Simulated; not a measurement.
## Electronic structure of C7H4O5W (W(C2H4)(CO)5) (charge +1, doublet) in real space

Input

```
crystal:
  periodic: [false, false, false]
  atoms:
    - {symbol: W, position_ang: [-0.000581, -0.000268, -0.506823]}
    - {symbol: C, position_ang: [0.006618, -0.693134, 1.802798]}
    - {symbol: C, position_ang: [-0.002448, 0.695040, 1.802078]}
    - {symbol: H, position_ang: [-0.916409, -1.258372, 1.974426]}
    - {symbol: H, position_ang: [0.937238, -1.246398, 1.972392]}
    - {symbol: H, position_ang: [0.920977, 1.260454, 1.970934]}
    - {symbol: H, position_ang: [-0.932667, 1.248486, 1.973283]}
    - {symbol: C, position_ang: [-0.003057, -0.001369, -2.605709]}
    - {symbol: O, position_ang: [-0.004394, -0.001962, -3.742938]}
    - {symbol: C, position_ang: [2.121888, 0.006459, -0.553492]}
    - {symbol: O, position_ang: [3.258139, 0.009851, -0.591439]}
    - {symbol: C, position_ang: [-2.123159, -0.007048, -0.548517]}
    - {symbol: O, position_ang: [-3.259495, -0.010490, -0.583808]}
    - {symbol: C, position_ang: [-0.009130, 2.081736, -0.571925]}
    - {symbol: O, position_ang: [-0.013922, 3.221769, -0.612452]}
    - {symbol: C, position_ang: [0.007837, -2.082339, -0.569742]}
    - {symbol: O, position_ang: [0.012547, -3.222414, -0.609066]}
basis:
  gaussian: {orbitals: def2-TZVP, fitting: {mean_field: def2-universal-jkfit}, initial_orbitals: start.molden}
total_charge: 1
magnetization: {spin_polarized: true, initial_magnetization: 1}
hamiltonian: {xc: pbe0, dispersion: d4}
scf: {omitted_lower_state_checks: [starts]}
output: {orbitals: {seedname: orbitals}}
```

Run with:

```sh
dft run in.yaml --threads 2 --pin off --events-out ev --progress --plain --max-ram 32768MiB --backend cuda --devices 0, --max-vram 18GiB
```

Geometry: r2SCAN-D4/def2-SVP; core potentials replace the inner electrons of W.

Theory: UKS PBE0-D4/def2-TZVP.

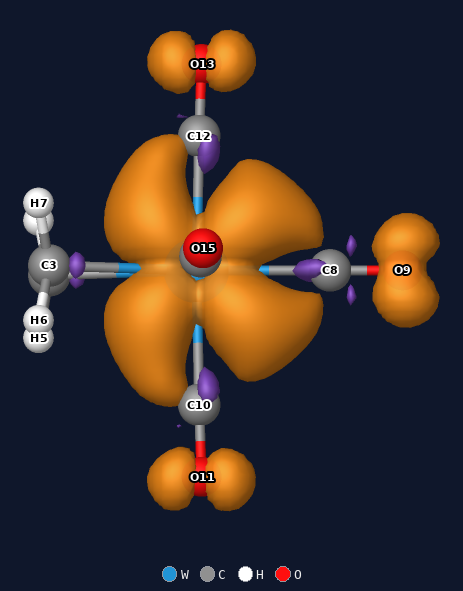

Figure 1. Isosurfaces of the spin density (α minus β) at +0.015 (orange) and −0.015 e/Å³ (purple), seen from one side.

**Where is the unpaired spin?**

The unpaired spin (1 electron) lies mostly on W1 (about 0.6) and O9 (about 0.1), in electrons by Hirshfeld's partition.

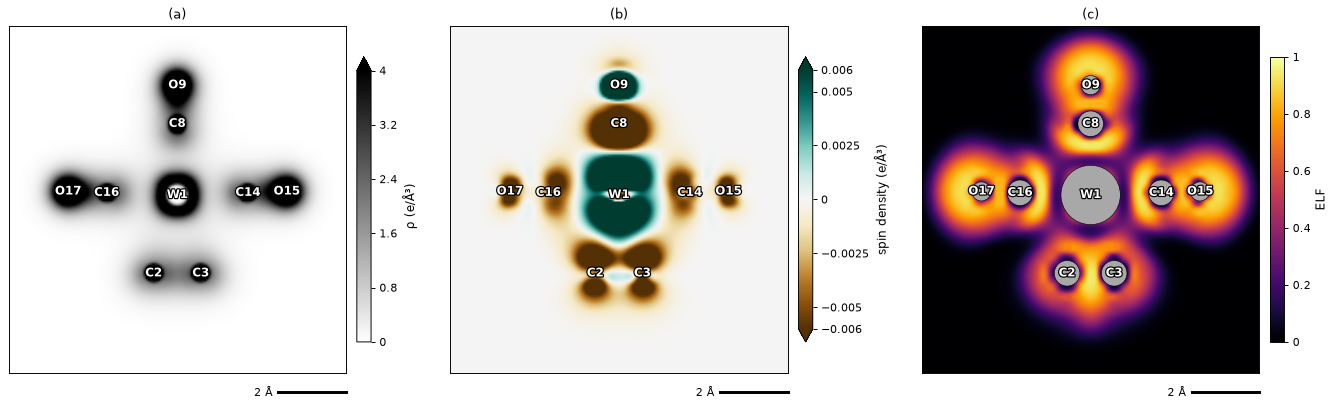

Figure 2. (a) electron density; (b) spin density (α minus β); (c) ELF on the plane of atoms C2, W1 and C14. Grey discs cover the atomic cores in the ELF map.

**Read the bonding off the picture.**

- The section cuts through W, C and O sites.
- C–O (1.14 Å): ρ is about 4.1 e/Å³ halfway; the ELF peaks at about 0.85 between the atoms: a short, multiple covalent bond.
- C–C (1.39 Å): ρ at the midpoint is about 2.1 e/Å³; the ELF peaks at about 0.95 between the atoms, as expected for localised, covalent bonding.
- C–W (2.08 Å): ρ is about 0.73 e/Å³ halfway; the ELF peaks at about 0.95 in the valence shell of C, 0.5 Å from its nucleus, and is about 0.20 at the midpoint.
- C–W (2.41 Å): ρ at the midpoint is about 0.43 e/Å³; the ELF peaks at about 0.80 in the valence shell of C, 0.8 Å from its nucleus, and is about 0.25 at the midpoint.
- The ELF also peaks beside O15, O17 and O9, away from the bonds: non-bonding electrons, paired or unpaired.

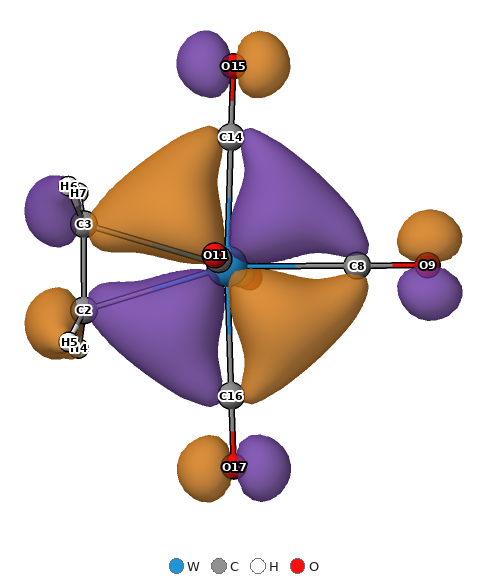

Figure 3. The HOMO−1 (β) at ±0.1 Å⁻³ᐟ² (orange and purple are the two phases), seen across its widest extent.

**What is the character of this orbital?**

By Hirshfeld shares it lies mainly on W1 (about 45 %), C2 (about 5 %), C3 (about 5 %), C8 (about 5 %), C14 (about 5 %) and C16 (about 5 %). Its energy is −11.77 eV.

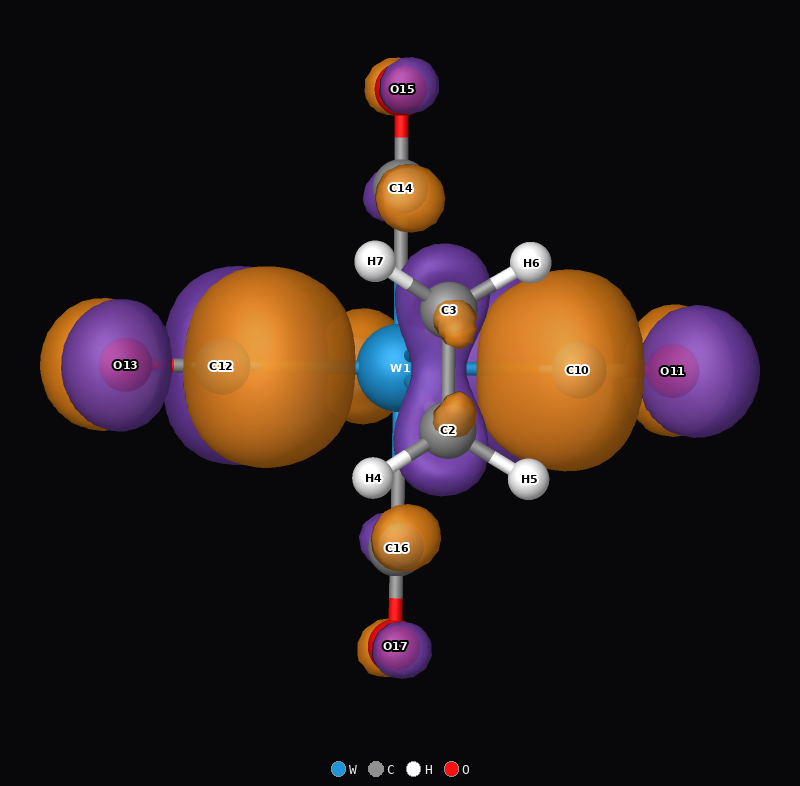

Figure 4. The LUMO (α) at ±0.08 Å⁻³ᐟ² (orange and purple are the two phases), seen at an oblique angle.

**Describe this orbital and give its energy.**

By Hirshfeld shares it lies mainly on C12 (about 25 %), C10 (about 25 %), O13 (about 15 %), O11 (about 15 %) and W1 (about 10 %). Its energy is −6.50 eV.

The PBE0-D4/def2-TZVP single point behind this (17 atoms in its input) took 6.5 s of wall time on one NVIDIA H100 GPU, with 2 threads of AMD EPYC 7R13. The host and GPU were shared, so the time is rough. The program was a development build.
